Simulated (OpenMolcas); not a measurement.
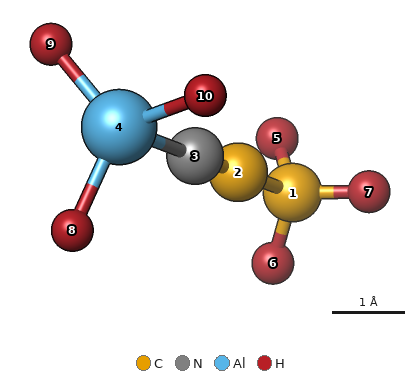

*The input geometry (ball-and-stick view, seen at a tilt; atoms are numbered from 1 in the order of the input). Sticks mark near contacts.*

Bond lengths as drawn: Al–H 1.60 Å, Al–N 2.02 Å, C–C 1.44 Å, C–H 1.09 Å and C–N 1.14 Å.

# Optimise calculation, with input and output: C2H6AlN (part 1 of 2)

C2H6AlN, SMILES CC#[N+][AlH3-], computed with CASSCF/STO-3G (OpenMolcas 26.06).

The run did not end well. The geometry comes from this level: PBE0-D4/def2-TZVP.

**Log**
```
--- Start Module: gateway ---

                                              &GATEWAY

                       available to each process: 1.9 GB of memory, 1 thread

++    Symmetry information:
      ---------------------

                    Character Table for C1

                             E
                    a        1  x, y, xy, Rz, z, xz, Ry, yz, Rx, I
--

++    Basis set information:
      ----------------------

      Basis set label: C.STO-3G.........

      Electronic valence basis set:
      ------------------
      Associated Effective Charge   6.000000 au
      Associated Actual Charge      6.000000 au
      Nuclear Model: Point charge

      Shell  nPrim  nBasis  Cartesian Spherical Contaminant
         s       6       2        X
         p       3       1        X

      Basis set label: N.STO-3G.........

      Electronic valence basis set:
      ------------------
      Associated Effective Charge   7.000000 au
      Associated Actual Charge      7.000000 au
      Nuclear Model: Point charge

      Shell  nPrim  nBasis  Cartesian Spherical Contaminant
         s       6       2        X
         p       3       1        X

      Basis set label: AL.STO-3G.........

      Electronic valence basis set:
      ------------------
      Associated Effective Charge  13.000000 au
      Associated Actual Charge     13.000000 au
      Nuclear Model: Point charge

      Shell  nPrim  nBasis  Cartesian Spherical Contaminant
         s       9       3        X
         p       6       2        X

      Basis set label: H.STO-3G.........

      Electronic valence basis set:
      ------------------
      Associated Effective Charge   1.000000 au
      Associated Actual Charge      1.000000 au
      Nuclear Model: Point charge

      Shell  nPrim  nBasis  Cartesian Spherical Contaminant
         s       3       1        X
--

++    Molecular structure info:
      -------------------------

                    ************************************************
                    **** Cartesian Coordinates / bohr, angstrom ****
                    ************************************************

     Center  Label                x              y              z                     x              y              z
        1      C1              -1.888781       2.918304      -2.299041             -0.999500       1.544300      -1.216600
        2      C2              -0.651011       1.008169      -0.802000             -0.344500       0.533500      -0.424400
        3      N3               0.331269      -0.505880       0.385504              0.175300      -0.267700       0.204000
        4      AL4              2.077943      -3.179086       2.490470              1.099600      -1.682300       1.317900
        5      H5              -2.832510       4.267946      -1.058247             -1.498900       2.258500      -0.560000
        6      H6              -3.285100       2.035424      -3.533221             -1.738400       1.077100      -1.869700
        7      H7              -0.493407       3.909843      -3.448750             -0.261100       2.069000      -1.825000
        8      H8               1.016862      -5.652360       1.112293              0.538100      -2.991100       0.588600
        9      H9               0.927856      -2.488958       5.200526              0.491000      -1.317100       2.752000
       10      H10              4.953539      -2.409968       1.958134              2.621300      -1.275300       1.036200

                    ***************************************
                    *    InterNuclear Distances / bohr    *
                    ***************************************

               1 C1            2 C2            3 N3            4 AL4           5 H5            6 H6
    1 C1       0.000000
    2 C2       2.724303        0.000000
    3 N3       4.884715        2.160412        0.000000
    4 AL4      8.709333        5.985036        3.824629        0.000000
    5 H5       2.061972        3.930745        5.906211        9.600221        0.000000
    6 H6       2.062131        3.931062        5.907009        9.604072        3.363702        0.000000
    7 H7       2.062050        3.930629        5.905947        9.598912        3.363651        3.363648
    8 H8       9.671413        7.128040        5.242568        3.023632       10.860082        9.959402
    9 H9       9.665166        7.124117        5.241465        3.023803        9.948284       10.700344
   10 H10      9.660816        7.121304        5.240620        3.023901       10.691850       10.853187

               7 H7            8 H8            9 H9           10 H10
    7 H7       0.000000
    8 H8      10.701390        0.000000
    9 H9      10.852402        5.169979        0.000000
   10 H10      9.942014        5.169718        5.169669        0.000000

                    *******************************************
                    *    InterNuclear Distances / angstrom    *
                    *******************************************

               1 C1            2 C2            3 N3            4 AL4           5 H5            6 H6
    1 C1       0.000000
    2 C2       1.441639        0.000000
    3 N3       2.584880        1.143241        0.000000
    4 AL4      4.608781        3.167144        2.023906        0.000000
    5 H5       1.091149        2.080061        3.125432        5.080218        0.000000
    6 H6       1.091233        2.080228        3.125855        5.082256        1.779994        0.000000
    7 H7       1.091190        2.079999        3.125292        5.079525        1.779967        1.779966
    8 H8       5.117892        3.771996        2.774247        1.600037        5.746908        5.270289
    9 H9       5.114586        3.769920        2.773664        1.600127        5.264405        5.662378
   10 H10      5.112284        3.768432        2.773217        1.600180        5.657883        5.743259

               7 H7            8 H8            9 H9           10 H10
    7 H7       0.000000
    8 H8       5.662932        0.000000
    9 H9       5.742844        2.735835        0.000000
   10 H10      5.261087        2.735697        2.735671        0.000000

                    **************************************
                    *    Valence Bond Angles / degree    *
                    **************************************
                          Atom centers                 Phi
                      2 C2       1 C1       5 H5       109.65
                      2 C2       1 C1       6 H6       109.65
                      2 C2       1 C1       7 H7       109.64
                      5 H5       1 C1       6 H6       109.30
                      5 H5       1 C1       7 H7       109.30
                      6 H6       1 C1       7 H7       109.29
                      1 C1       2 C2       3 N3       179.97

           ***************************************************************
           *              Valence Dihedral Angles / degree               *
           ***************************************************************
                    Atom centers                       Phi1     Phi2     Theta
           3 N3       2 C2       1 C1       5 H5        179.97   109.65   -69.97
           3 N3       2 C2       1 C1       6 H6        179.97   109.65   170.02
           3 N3       2 C2       1 C1       7 H7        179.97   109.64    50.03
--

            Nuclear Potential Energy            131.58428350 au

--- Stop Module: gateway /rc=_RC_ALL_IS_WELL_ ---

>>> COPY step2.RasOrb step17.RasOrb

>>> EXPORT MOLCAS_MAXITER = 40

--- Start Module: seward ---

                                              &SEWARD

                       available to each process: 1.9 GB of memory, 1 thread

               SEWARD will generate:
                  Multipole Moment integrals up to order  2
                  Kinetic Energy integrals
                  Nuclear Attraction integrals (point charge)
                  One-Electron Hamiltonian integrals
                  Velocity integrals
                  Orbital angular momentum around (  0.4296  -0.6488   0.5014 )
                  Velocity quadrupole around (  0.4296  -0.6488   0.5014 )
                  Two-Electron Repulsion integrals

                   Integrals are discarded if absolute value <: 1.00E-14
                   Integral cutoff threshold is set to       <: 1.00E-16

            Nuclear Potential Energy            131.58428350 au

      Basis set specifications :
      Symmetry species         a
      Basis functions           30

--- Stop Module: seward /rc=_RC_ALL_IS_WELL_ ---
--- Module seward spent 1 second ---

--- Start Module: rasscf ---

                                              &RASSCF

                       available to each process: 1.9 GB of memory, 1 thread

      Header of the ONEINT file:
      --------------------------

      OrdInt status: non-squared

      Cartesian coordinates in angstrom:
      -----------------------------------------------------
      No.  Label        X            Y            Z
      -----------------------------------------------------
       1   C1        -0.99950000   1.54430000  -1.21660000
       2   C2        -0.34450000   0.53350000  -0.42440000
       3   N3         0.17530000  -0.26770000   0.20400000
       4   AL4        1.09960000  -1.68230000   1.31790000
       5   H5        -1.49890000   2.25850000  -0.56000000
       6   H6        -1.73840000   1.07710000  -1.86970000
       7   H7        -0.26110000   2.06900000  -1.82500000
       8   H8         0.53810000  -2.99110000   0.58860000
       9   H9         0.49100000  -1.31710000   2.75200000
      10   H10        2.62130000  -1.27530000   1.03620000
      -----------------------------------------------------
      Nuclear repulsion energy =  131.58428350

++    Wave function specifications:
      -----------------------------

      Number of closed shell electrons          28
      Number of electrons in active shells      10
      Max number of holes in RAS1 space          0
      Max nr of electrons in RAS3 space          0
      Number of inactive orbitals               14
      Number of active orbitals                 10
      Number of secondary orbitals               6
      Spin quantum number                      0.0
      State symmetry                             1
--

++    Orbital specifications:
      -----------------------

      Symmetry species                           1
                                                 a
      Frozen orbitals                            0
      Inactive orbitals                         14
      Active orbitals                           10
      RAS1 orbitals                              0
      RAS2 orbitals                             10
      RAS3 orbitals                              0
      Secondary orbitals                         6
      Deleted orbitals                           0
      Number of basis functions                 30
--

++    CI expansion specifications:
      ----------------------------

      Number of CSFs                         19404
      Number of spin combinations            31878
      Number of determinants                 63504
      Number of root(s) required                 1
      Root chosen for geometry opt.              1
      CI root used                               1

      highest root included in the CI            1
      max. size of the explicit Hamiltonian    200
--

++    Optimization specifications:
      ----------------------------

      RASSCF algorithm: Conventional
      Maximum number of macro iterations       200
      Maximum number of SX iterations          100
      Threshold for RASSCF energy            1.000E-08
      Threshold for max MO rotation          1.000E-01
      Threshold for max BLB element          1.000E-04
      Level shift parameter                  5.000E-01
      Make Quasi-Newton update
--

      The MO-coefficients are taken from the file:
      step17.RasOrb
      Title: RASSCF average (pseudo-natural) orbitals

      Total molecular charge    0.00

      ************************************************************************************************************************
      *                                            Wave function control section                                             *
      ************************************************************************************************************************

                                         RASSCF iterations: Energy and convergence statistics
                                         ----------------------------------------------------
```

The OpenMolcas run behind this (10 atoms in its input) lasted 7.8 s of wall time on one thread of Intel Xeon Platinum 8259CL (Skylake/Cascade Lake). Command: `pymolcas step17.inp > step17.log`. The host was shared with other jobs.
